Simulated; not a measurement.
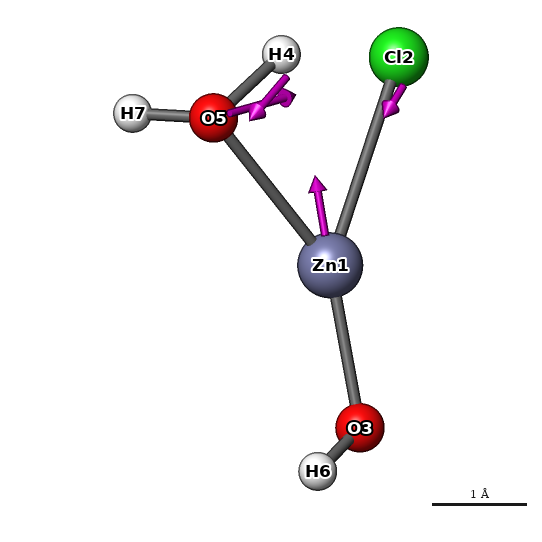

Arrows show the forces on the atoms, 0.3 Å of arrow for 1 eV/Å; forces under a tenth of the largest aren't drawn. Level of theory: PBE0-D4/def2-SVP.

Q: On which atom is the force largest, and how large is it?

A: On O5: 3.42 eV/Å.

Q: Which bond do the forces act along most?

A: H4–O5, now 1.269 Å: the forces pull its atoms together, so a first step downhill shortens it.

List the force components in the frame of the picture (x right, y up, z towards the viewer), in eV/Å.

```json
{"atom": "Zn1", "Fx": "−0.37", "Fy": "2.19", "Fz": "−0.10"}
{"atom": "Cl2", "Fx": "−0.71", "Fy": "−1.18", "Fz": "0.92"}
{"atom": "O3", "Fx": "0.02", "Fy": "−0.08", "Fz": "−0.01"}
{"atom": "H4", "Fx": "−1.34", "Fy": "−1.58", "Fz": "1.51"}
{"atom": "O5", "Fx": "2.41", "Fy": "0.68", "Fz": "−2.33"}
{"atom": "H6", "Fx": "0.00", "Fy": "0.00", "Fz": "0.01"}
{"atom": "H7", "Fx": "0.00", "Fy": "−0.03", "Fz": "0.01"}
```

The PBE0-D4/def2-SVP run behind this (7 atoms in its input) needed 39 s (wall time) on 4 threads (processor not recorded). The program was a development build.
